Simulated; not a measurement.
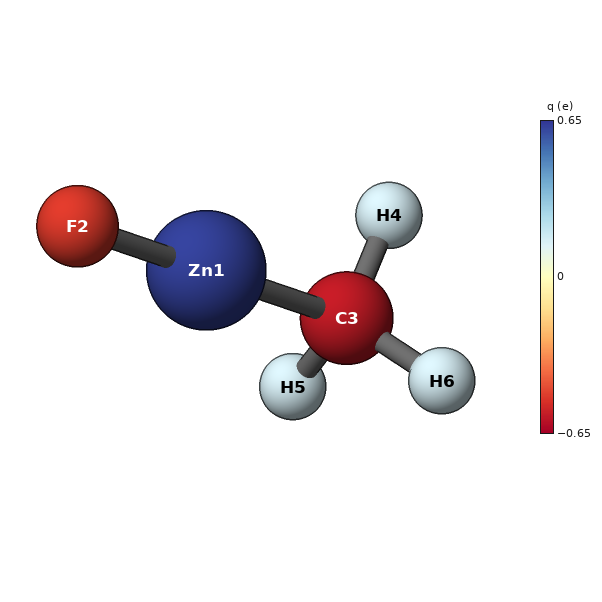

Atoms are coloured by their Mulliken charges. The computed structure is the end point of a PBE0-D4/def2-TZVP optimisation. Properties computed with RKS PBE0-D4/def2-TZVP.

> Which atom carries the highest charge (most positive or least negative)?

Zn1 (0.62 e).

> And the lowest?

C3 (−0.57 e).

Give the Mulliken charges atom by atom.

| atom | value (e) |
| --- | --- |
| Zn1 | 0.62 |
| F2 | −0.50 |
| C3 | −0.57 |
| H4 | 0.15 |
| H5 | 0.15 |
| H6 | 0.15 |

Mulliken values depend strongly on the basis set and can even reverse the polarity of a bond.

The PBE0-D4/def2-TZVP vibrational analysis behind this (6 atoms in its input) took 40 s of wall time on 4 threads of Intel Xeon at 2.5 GHz. The host was shared, so the time is rough. The program was a development build.
